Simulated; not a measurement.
# Ionisation potential and electron affinity of GeH (chair-type functionalised monolayer)

Wanted: ionisation potential and electron affinity of GeH (chair-type functionalised monolayer) from density functionals and G0W0.

Program: an electronic-structure code. Level of theory: density functionals and G0W0, plane waves, PAW, Coulomb interaction cut off across the vacuum. Results are calculated unless marked as measured.

### Step 1. Set-up

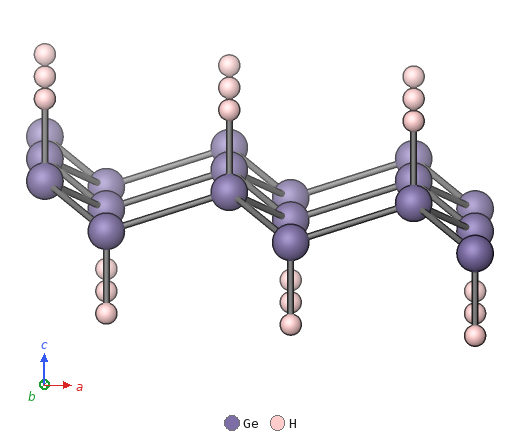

The cell as given, nearly edge on (germanium purple, hydrogen pink). 3×3×1 cells are drawn.

The cell holds 4 atoms: 2 Ge and 2 H. Its edges and angles: a = 3.966 Å, b = 3.966 Å, c = 30.800 Å, α = 90.0°, β = 90.0°, γ = 120.0°. It derives from Ge1H1. Vacuum lies along c.

The structure was relaxed with LDA. The runs that relaxed it are not among those shown. The Coulomb interaction is cut off across the vacuum.

### Step 2. LDA, 6×6×1 mesh

Levels along a band path, at the cheap level, show where the edges lie and whether the meshes to come will hold them.

This step: DFT, LDA, plane waves, PAW; PAW set soft_1.

The input, input.yaml:

```yaml
crystal:
  lattice:
    - [3.9656224036, 0.0, 0.0]
    - [-1.9828112018, 3.4343297434, 0.0]
    - [0.0, 0.0, 30.8]
  atoms:
    - { symbol: Ge, position: [0.3333333333, 0.6666666667, 0.5118603261] }
    - { symbol: Ge, position: [0.6666666667, 0.3333333333, 0.4881396739] }
    - { symbol: H, position: [0.3333333333, 0.6666666667, 0.5618823602] }
    - { symbol: H, position: [0.6666666667, 0.3333333333, 0.4381176398] }
  periodic: [true, true, false]
kpoints:
  mp_grid: { grid: [6, 6, 1] }
  band_path:
    path:
      - [0, 0, 0]
      - [0.5, 0, 0]
      - [0.3333333333333, 0.3333333333333, 0]
      - [0, 0, 0]
    npoints: 10
hamiltonian:
  xc: lda
  pseudopotentials: { kind: paw, paw: { folder: soft_1 }, xc_functional: pbe }
scf:
  occupations: { method: fermi_dirac, width: 0.02 }
  n_extra_bands: 5
output:
  eigenvalues: true
  forces: true
  stress: true
  write_density: true
  write_potential: true
  elf: true
  volumetric_format: npy
```

Run with:

```console
dft run input.yaml --threads 2 --pin off --max-ram 73728MiB --backend cuda --events-out ev --progress --plain --runs-dir out --devices 1 --max-vram 13GiB
```

Numbers of over 12 decimals in the logs are rounded to 6 here.

The program printed:

```text
scf.n_extra_bands = 5 over 15 filled bands (N_el = 30.0): the run solves 20 bands
GPUs: using 1 of 1 available (devices: 1).
Engine: dft, x86_64-unknown-linux-gnu
Pseudopotentials: kind: paw
Pseudopotential: Ge, paw, valence charge 14, recommended cutoff 420 eV (normal), soft_1/Ge.paw
Pseudopotential: H, paw, valence charge 1, recommended cutoff 420 eV (normal), soft_1/H.paw
Functional definition: SPW92
  exchange = slater_x
  correlation = pw_c
device memory: the entry about to start is reckoned to put 2.6 GiB on a device that reports 47.6 GiB free (of which the cap on the GPU budget leaves the run 13.0 GiB)
GPU FFT provider: cuFFT
GPU libraries: cuBLAS 13.8.2, cuFFT 12.4.0, cuSOLVER 12.3.4
Crystal: 4 atoms, lattice volume = 419.473 Å³
Basis set: ecut = 420 eV, 8275 PW (Γ)
Bands: 20, of which v1, the nominal top of the filled ones, is band 15 counted from 1 (14 counted from 0)
Symmetry: 12 space group operations
Space group: P-3m1 (ITA 164), of the structure as read, at distance tolerance 7.5e-5 Å
k-points: 7 of 36
Non-local potential: Ge, projectors of the file, l = 0: 2, l = 1: 2, l = 2: 3, l = 3: 1
Non-local potential: H, projectors of the file, l = 0: 2, l = 1: 1
PAW form: soft (Blöchl's): semilocal exchange-correlation on the pseudo side does not see the compensation charge
PAW frozen core: Ge, regenerated for the run's functional, and the local potential with it (the file was generated under x = pbe(κ = 0.804, μ = 0.219515), c = pbe(β = 0.066725))
PAW one-centre angular grid: Ge, 590 points (default); XC on 64 Gauss nodes
PAW one-centre angular grid: H, 110 points (default); XC on 64 Gauss nodes
Initial density: superposition of atomic densities (neutral atoms: chi_scale 0, normalization atom)
Initial wavefunctions: pseudopotential atomic-orbital guess
GPU buffer pool allocated for 157464 grid points (all kernels)
GPU transforms: local potential and band sums: pruned to the plane-wave sphere, on 25×27×216
Functional: x = slater, c = lda
SCF iter   1: F=—  HF=-8462.674740 eV  |F-HF|=—  |Δ(HF+E_count)|=         —  Δρ=2.09e-2  dr2=1.72e0  ethr=3.10e-3  ⟨swp⟩=10.3  Hψ=946  notcnv=0
preconditioner: auto → none  [insulator: Δε(μ)=1.405 eV  Ē_g=10.241 eV  σ=0.020 eV  W_gap=1.00  n_scr=16 (ndim 8)  ℏωp=5.7 eV  f_vac=0.792  D(μ)=0.00/eV (n_scr^D=0)  ε∞_Penn≈1.3]
SCF iter   2: F=—  HF=-8462.114652 eV  |F-HF|=—  |Δ(HF+E_count)|=   5.60e-1  Δρ=8.06e-3  dr2=2.15e-1  ethr=3.10e-3  ⟨swp⟩=3.3  Hψ=277  notcnv=0  defer=7
SCF iter   3: F=—  HF=-8462.047199 eV  |F-HF|=—  |Δ(HF+E_count)|=   6.75e-2  Δρ=1.36e-3  dr2=3.58e-3  ethr=7.16e-4  ⟨swp⟩=4.0  Hψ=297  notcnv=0  defer=7
SCF iter   4: F=—  HF=-8462.045879 eV  |F-HF|=—  |Δ(HF+E_count)|=   1.32e-3  Δρ=4.36e-4  dr2=3.94e-4  ethr=1.19e-5  ⟨swp⟩=3.6  Hψ=299  notcnv=0  defer=7
SCF iter   5: F=—  HF=-8462.045795 eV  |F-HF|=—  |Δ(HF+E_count)|=   8.44e-5  Δρ=1.33e-4  dr2=3.49e-5  ethr=1.31e-6  ⟨swp⟩=3.0  Hψ=261  notcnv=0  defer=7
SCF iter   6: F=—  HF=-8462.045871 eV  |F-HF|=—  |Δ(HF+E_count)|=   7.67e-5  Δρ=2.64e-5  dr2=4.52e-6  ethr=1.16e-7  ⟨swp⟩=2.7  Hψ=254  notcnv=0  defer=6
SCF iter   7: F=—  HF=-8462.045873 eV  |F-HF|=—  |Δ(HF+E_count)|=   1.67e-6  Δρ=4.09e-6  dr2=7.48e-8  ethr=3.33e-10  ⟨swp⟩=22.0  Hψ=1747  notcnv=0
SCF iter   8: F=-8462.045873 eV  HF=-8462.045873 eV  |F-HF|=3.76e-9  |Δ(HF+E_count)|=   4.50e-8  Δρ=9.25e-7  dr2=1.97e-9  ethr=2.49e-10  ⟨swp⟩=10.1  Hψ=993  notcnv=0
SCF 1 converged in 8 iterations: F = -8462.045873 eV  dr2 = 1.97e-9
  Residual-converged pass: ⟨swp⟩=1.0  Hψ=168  notcnv=0  max |occ|·‖R‖ = 6.9e-9 eV (tolerance 1.0e-8 eV)  dr2=1.97e-9  dr2_onsite=2.52e-10  max |Δocc| = 1.5e-23
[...]
device memory: the entry about to start is reckoned to put 2.4 GiB on a device that reports 42.3 GiB free (of which the cap on the GPU budget leaves the run 13.0 GiB)
NSCF: frozen V_eff on 31 k-points, pencils in batches of 32, up to order 88
WARN: The output density's exchange-correlation potential varies sharply where the density is thin. Do not read a vacuum level from v_tot or v_xc, or from such a field of the output density. On a cell that repeats whose density bears no net charge and no dipole along the vacuum's axis use v_es (v_loc + v_h of the components); under efield.dipole_correction with no amplitude use v_es + v_field, which holds any externa [...]
SCF converged after 8 iterations
Free energy (F): -8462.045873 eV
Harris-Foulkes:  -8462.045873 eV  (|F-HF|=3.76e-9)
Internal energy: -8462.045873 eV  (E = F + TS)
E sigma→0 (E₀):  -8462.045873 eV
Fermi energy:    -4.337964 eV
--- Per-component energies (eV) ---
  E_band       = -679.963266
  E_kinetic    = 212.011483
  E_local      = -45481.168937  (includes V_loc(G=0)·N_el)
  E_nonlocal   = 445.410004
  E_hartree    = 22446.313752
  E_xc         = -158.965393
  E_vxc        = -152.414075  (∫ρ·V_xc dr)
  E_paw        = -3872.580244  (= ΣΔE_a)
  E_vpaw       = -596.428988  (= ΣTr[D̂ρ^β])
  E_aug_tail   = -0.001793  (compensation charges beyond the density's cutoff)
  E_ewald      = 17943.118601
  E_core_change = 3.816653  (= ΣΔE_core)
  E_smearing   = -0.000000  (= −TS)
  E_closure    = -0.000000  (closes the sum)
  Σ components = -8462.045873   (vs F -8462.045873, Δ=0.00e0)
--- Forces (eV/Å), atoms counted from 1 ---
  atom   1  Ge     0.00000000     0.00000000    -0.00009387
  atom   2  Ge    -0.00000000    -0.00000000     0.00009387
  atom   3  H      0.00000000    -0.00000000    -0.00059550
  atom   4  H     -0.00000000     0.00000000     0.00059550
  max |Σ_I F_I| component: 1.84e-17 eV/Å
--- 2D stress c σ (N/m, compression-positive) ---
        0.011329       0.000000       0.000000
        0.000000       0.011329       0.000000
        0.000000       0.000000       0.000000
  P = ½ c Tr σ = 0.0113 N/m
--- Band table (eV; the first three rows and the last of 7) ---
  k-point 0: bands = [... 11 lower, -11.3064, -7.4315, -4.9676, -4.9676, -3.7222, -1.2117 (-1.2117°), -0.7593, -0.7593, ... 1 higher]
  k-point 1: bands = [... 11 lower, -11.3244, -7.4561, -7.0755, -5.5282, -2.4609, -0.9456 (-0.9456°), -0.7860 (-0.7860°), 0.1194, ... 1 higher]
  k-point 2: bands = [... 11 lower, -11.8933, -8.5835, -7.5758, -6.2954, -2.9227, -0.8568, -0.3583 (-0.3583°), 0.6574, ... 1 higher]
  k-point 6: bands = [... 11 lower, -13.5662, -8.4889, -8.0655, -8.0655, -0.8848, -0.4355, -0.4355, 2.0942, ... 1 higher]
  ° read free of the cell's end (the report's vacuum.weakly_bound_levels)
```

The job ended after 6.8 s (1 × NVIDIA H100 80GB HBM3 (shared by 6 runs) with 2 threads of AMD EPYC 7R13 (Zen 3), shared host; peak memory 1 GiB; 6 s of CPU time).

This step gave:

| Item | Value |
| --- | --- |
| filled bands | 15 |
| gap | 1.245 eV |
| valence top at | Γ |
| conduction bottom at | Γ |
| least direct gap | 1.245 eV |
| cell height | 30.80 Å |
| thickness between outer atoms | 3.812 Å |
| ionisation potential (top face) | 4.968 eV |
| electron affinity (top face) | 3.722 eV |

The gap is direct, at Γ.

Planar mean of the electrostatic potential energy against height above the sheet's middle:

| height above the sheet's middle (Å) | planar mean of the electrostatic potential energy (eV) |
| --- | --- |
| -5 | 3.1e-5 |
| -4 | -0.00508 |
| -3 | -0.102 |
| -2 | -2.06 |
| -1 | -5.84 |
| 0 | -12.7 |
| 1 | -5.84 |
| 2 | -2.06 |
| 3 | -0.102 |
| 4 | -0.00508 |
| 5 | 3.1e-5 |

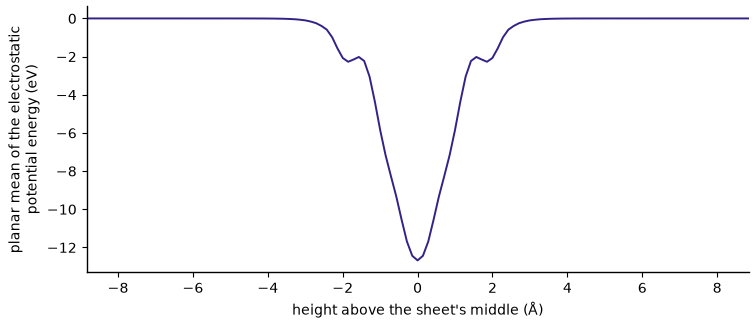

Planar mean of the electrostatic potential energy, plotted against height above the sheet's middle.

### Step 3. r2SCAN, 6×6×1 mesh

r2SCAN sits between gradient functionals and hybrids in what it does to gaps, at little more than semilocal cost.

This step: DFT, r2SCAN, plane waves, PAW; PAW set soft_1.

input.yaml, the sections that differ from step 2:

```yaml
kpoints:
  mp_grid: { grid: [6, 6, 1] }
  band_path:
    path: [[0.0, 0.0, 0.0], [0.5, 0.0, 0.0], [0.3333333333, 0.3333333333, 0.0]]
    npoints: 1
hamiltonian:
  xc: r2scan
  pseudopotentials: { kind: paw, paw: { folder: soft_1 } }
scf:
  occupations: { method: fixed }
  n_extra_bands: 5
# crystal, output: as in step 2
```

The program printed:

```text
[...]
GPUs: using 1 of 1 available (devices: 1).
[...]
GPU FFT provider: cuFFT
GPU libraries: cuBLAS 13.8.2, cuFFT 12.4.0, cuSOLVER 12.3.4
Crystal: 4 atoms, lattice volume = 419.473 Å³
Basis set: ecut = 500 eV, 10691 PW (Γ), exchange–correlation on 120×120×900 points (64 copies of the dense FFT grid, shifted against one another)
Bands: 20, of which v1, the nominal top of the filled ones, is band 15 counted from 1 (14 counted from 0)
Symmetry: 12 space group operations
[...]
k-points: 7 of 36
[...]
GPU buffer pool allocated for 202500 grid points (all kernels)
[...]
SCF iter   1: F=—  HF=-8637.576365 eV  |F-HF|=—  |Δ(HF+E_count)|=         —  Δρ=2.23e-2  dr2=1.74e0  dr2_τ=1.62e-2  ethr=3.10e-3  ⟨swp⟩=6.4  Hψ=660  notcnv=0  defer=17
[...]
atom   2  Ge     0.00000000    -0.00000000    -0.25933747
  atom   3  H     -0.00000000    -0.00000000    -0.10689366
  atom   4  H      0.00000000     0.00000000     0.10689366
  max |Σ_I F_I| component: 4.63e-18 eV/Å
--- 2D stress c σ (N/m, compression-positive) ---
        0.946314       0.000000       0.000000
        0.000000       0.946314       0.000000
        0.000000       0.000000       0.000000
  P = ½ c Tr σ = 0.9463 N/m
--- Band table (eV; the first three rows and the last of 7) ---
  k-point 0: bands = [... 11 lower, -11.5923, -7.7047, -5.0024, -5.0024, -3.2730, -0.6851 (-0.6852°), -0.4833, -0.4833, ... 1 higher]
  k-point 1: bands = [... 11 lower, -11.6021, -7.7376, -7.1260, -5.5888, -2.0756, -0.4282 (-0.4283°), -0.2178 (-0.2179°), 0.5188, ... 1 higher]
  k-point 2: bands = [... 11 lower, -12.1531, -8.7905, -7.8628, -6.3949, -2.5393, -0.3034 (-0.3034°), 0.0741 (0.0741°), 1.3782, ... 1 higher]
  k-point 6: bands = [... 11 lower, -13.8827, -8.6302, -8.3423, -8.3423, -0.3447, 0.0657, 0.0657, 2.6506, ... 1 higher]
  ° read free of the cell's end (the report's vacuum.weakly_bound_levels)
[key lines of the parts left out:]
SCF converged after 7 iterations
Free energy (F): -8637.279400 eV
Fermi energy:    -5.002388 eV
```

The job ended after 6 s (1 × NVIDIA H100 80GB HBM3 (shared by 6 runs) with 2 threads; peak memory 1.5 GiB).

This step gave:

| Property | Result |
| --- | --- |
| gap | 1.729 eV |
| valence top at | Γ |
| conduction bottom at | Γ |
| least direct gap | 1.729 eV |
| cell height | 30.80 Å |
| thickness between outer atoms | 3.812 Å |
| ionisation potential (top face) | 5.002 eV |
| electron affinity (top face) | 3.273 eV |

The gap stands +0.48 eV against LDA.

### Step 4. HSE06, 6×6×1 mesh

The screened hybrid is the usual rung above semilocal functionals: a quarter of exact exchange, cut off beyond a few ångström.

This step: DFT, HSE06, plane waves, PAW; PAW set soft_1.

Edit input.yaml of step 3 so:

```diff
@@ -17,3 +17,3 @@
 hamiltonian:
-  xc: r2scan
+  xc: hse06
   pseudopotentials: { kind: paw, paw: { folder: soft_1 } }
@@ -22,9 +22,4 @@
   n_extra_bands: 5
+  convergence: { dr2_threshold: 1.0e-10 }
 output:
   eigenvalues: true
-  forces: true
-  stress: true
-  write_density: true
-  write_potential: true
-  elf: true
-  volumetric_format: npy
```

The program printed:

```text
[...]
GPUs: using 1 of 1 available (devices: 1).
[...]
davidson cushion auto → on  (no smearing: the cushion is to keep the highest requested band from converging to the state above it; pin scf.eigensolver.cushion to override)
[...]
GPU FFT provider: cuFFT
GPU libraries: cuBLAS 13.8.2, cuFFT 12.4.0, cuSOLVER 12.3.4
Crystal: 4 atoms, lattice volume = 419.473 Å³
Basis set: ecut = 420 eV, 8275 PW (Γ)
[...]
k-point 0: bands = [... 11 lower, -12.2262, -8.1517, -5.2173, -5.2173, -3.0460, -0.8562, -0.3428, -0.1542, ... 1 higher]
  k-point 1: bands = [... 11 lower, -12.2324, -8.1838, -7.4025, -5.8172, -1.8555, -0.5396, -0.3107, 0.4287, ... 1 higher]
  k-point 2: bands = [... 11 lower, -12.7930, -9.2198, -8.3047, -6.6597, -2.3547, -0.2430, 0.1783, 0.9571, ... 1 higher]
  k-point 6: bands = [... 11 lower, -14.6027, -9.0226, -8.7888, -8.7888, -0.2264, 0.2495, 0.2495, 2.6486, ... 1 higher]
  the weakly bound empty levels are not read free of the cell's end (exact_exchange)
[key lines of the parts left out:]
Free energy (F): -8623.143302 eV
Fermi energy:    -5.217330 eV
```

Run time: 21 s. Hardware: 1 × NVIDIA H100 80GB HBM3 (shared by 6 runs) with 2 threads; peak memory 1.4 GiB.

This step gave:

| Property | Result |
| --- | --- |
| gap | 2.171 eV |
| valence top at | Γ |
| conduction bottom at | Γ |
| least direct gap | 2.171 eV |
| ionisation potential (top face) | 5.217 eV |
| electron affinity (top face) | 3.046 eV |

The gap stands +0.93 eV against LDA.

### Step 5. PBE0, 6×6×1 mesh

PBE0 keeps its quarter of exact exchange at all distances, which suits crystals with ε∞ near 4 best.

This step: DFT, PBE0, plane waves, PAW; PAW set soft_1.

Edit input.yaml of step 4 so:

```diff
@@ -17,3 +17,3 @@
 hamiltonian:
-  xc: hse06
+  xc: pbe0
   pseudopotentials: { kind: paw, paw: { folder: soft_1 } }
@@ -22,3 +22,2 @@
   n_extra_bands: 5
-  convergence: { dr2_threshold: 1.0e-10 }
 output:
```

The program printed:

```text
[...]
GPUs: using 1 of 1 available (devices: 1).
[...]
GPU FFT provider: cuFFT
GPU libraries: cuBLAS 13.8.2, cuFFT 12.4.0, cuSOLVER 12.3.4
Crystal: 4 atoms, lattice volume = 419.473 Å³
Basis set: ecut = 420 eV, 8275 PW (Γ)
Bands: 20, of which v1, the nominal top of the filled ones, is band 15 counted from 1 (14 counted from 0)
Symmetry: 12 space group operations
[...]
k-points: 7 of 36
[...]
k-point 0: bands = [... 11 lower, -12.6500, -8.5413, -5.5434, -5.5434, -2.7445, -0.5662, -0.1470, 0.2074, ... 1 higher]
  k-point 1: bands = [... 11 lower, -12.6550, -8.5725, -7.7715, -6.1535, -1.5253, -0.2424, -0.0243, 0.5936, ... 1 higher]
  k-point 2: bands = [... 11 lower, -13.2170, -9.6254, -8.6941, -7.0153, -2.0224, 0.1079, 0.5279, 1.2094, ... 1 higher]
  k-point 6: bands = [... 11 lower, -15.0325, -9.4324, -9.1836, -9.1836, 0.1346, 0.6201, 0.6201, 2.9892, ... 1 higher]
  the weakly bound empty levels are not read free of the cell's end (exact_exchange)
[key lines of the parts left out:]
Free energy (F): -8623.156777 eV
Fermi energy:    -5.543434 eV
```

The job ended after 11 s (1 × NVIDIA H100 80GB HBM3 (shared by 6 runs) with 2 threads; peak memory 1.4 GiB).

This step gave:

| Item | Value |
| --- | --- |
| gap | 2.799 eV |
| valence top at | Γ |
| conduction bottom at | Γ |
| least direct gap | 2.799 eV |
| ionisation potential (top face) | 5.543 eV |
| electron affinity (top face) | 2.744 eV |

The gap stands +1.55 eV against LDA.

### Step 6. G0W0@LDA, 195 bands, 6×6×1 mesh

Now the one-shot GW correction: screening in the RPA, then the self-energy of the levels asked for. This step takes PAW set soft_1 files.

This step: G0W0 on LDA, plane waves, PAW; PAW set soft_1.

Edit input.yaml of step 5 so:

```diff
@@ -13,12 +13,12 @@
   mp_grid: { grid: [6, 6, 1] }
-  band_path:
-    path: [[0.0, 0.0, 0.0], [0.5, 0.0, 0.0], [0.3333333333, 0.3333333333, 0.0]]
-    npoints: 1
 hamiltonian:
-  xc: pbe0
-  pseudopotentials: { kind: paw, paw: { folder: soft_1 } }
+  xc: lda
+  pseudopotentials: { kind: paw, paw: { folder: soft_1 }, xc_functional: pbe }
 scf:
   occupations: { method: fixed }
-  n_extra_bands: 5
-output:
-  eigenvalues: true
+gw:
+  n_empty_bands: 180
+  ecut_chi: 33.0
+  qp_bands: [v2, c2]
+  qp_kpoints: band_edges
+  screening: { model: contour_deformation }
```

The program printed:

```text
GPUs: using 1 of 1 available (devices: 1).
[...]
GPU FFT provider: cuFFT
GPU libraries: cuBLAS 13.8.2, cuFFT 12.4.0, cuSOLVER 12.3.4
Crystal: 4 atoms, lattice volume = 419.473 Å³
Basis set: ecut = 420 eV, 8275 PW (Γ)
Bands: 19, of which v1, the nominal top of the filled ones, is band 15 counted from 1 (14 counted from 0)
Symmetry: 12 space group operations
[...]
k-points: 7 of 36
[...]
3    17     -1.3655    -4.6325    -3.3640    -8.6742  0.7227    -0.6443    -0.6879  root
     4    14     -7.5818   -16.1074     2.8317   -12.6644  0.6853    -8.2295    -8.1930  root
     4    15     -6.6739   -14.9030     1.7094   -13.1054  0.6901    -6.7626    -6.7621  root
     4    16     -1.2437    -5.5314    -3.2601    -9.5493  0.7238    -0.4235    -0.4859  root
     4    17     -1.0684    -8.5799    -3.8395   -13.4190  0.6936     0.0791    -0.0687  root ?
[key lines of the parts left out:]
SCF converged after 7 iterations
Free energy (F): -8462.045873 eV
Fermi energy:    -4.967841 eV
```

Run time: 9 s. Hardware: 1 × NVIDIA H100 80GB HBM3 (shared by 6 runs) with 2 threads; peak memory 1.4 GiB.

Numbers from this step:

```
bands summed                                 : 195
plane waves in the screening matrix          : 167
G0W0 gap on the mesh                         : 2.161 eV
k of the valence top                         : 0, 0, 0
k of the conduction bottom                   : 0, 0, 0
starting gap on the mesh                     : 1.245 eV
least direct G0W0 gap on the computed points : 2.161 eV
```

The gap on the mesh goes from 1.25 eV to 2.16 eV, a correction of +0.92 eV. The program marks an edge row as in doubt. Between the two edge states, bare exchange in place of the xc potential would open the gap by 5.26 eV, and correlation takes back 4.35 eV.

(Continued in part 2 of 2.)

[Paths, hosts, dates, memory and timing lines, banners, echoed tables and standing remarks are left out of the program output.]

[Logs are printed without paths, hosts, clocks, repeated set-up lines and the standing remarks that a program may print on its own settings, such as how far it seeks lower states.]

[Runs of the session that timed out or met a known fault of the program may be left out.]

[Cells called generated may have been cut or substituted from an entry of the Crystallography Open Database or the Materials Project.]

[Hosts, paths, dates, database ids (printed as entryN), source tags and the programs' standing remarks are cut or masked in the printed files.]
